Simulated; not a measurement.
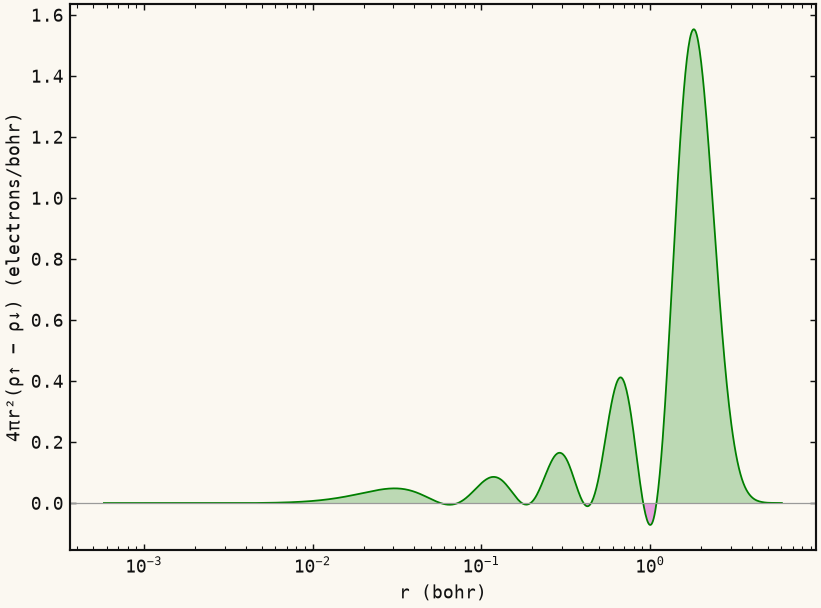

System: the Fr⁵⁺ ion, configuration [Xe] 4f14 5d10 6s2 6p2 (high spin). Level of theory: scalar-relativistic Kohn-Sham, r2SCAN, spin-polarised, spherical densities, finite nucleus. Computed with the in-house radial solver.

```
Z 87
configuration [Hg] 6p2
relativity scalar-relativistic
functional r2scan,r2scan
spin polarised
nucleus finite rms 5.6951 fm
c 137.035999084
```

The plot shows the radial spin density.

Question: Read the plot.

Answer: The curve integrates to 2 unpaired electrons, held by 6p (+2). Its largest value, 1.55 electrons/bohr, lies near r = 1.8 bohr. Regions of the opposite sign hold 0.0091 electrons in all, from the polarisation of filled shells.

Cost: the run behind this needed 0.35 s (wall time) on one thread (processor not recorded).
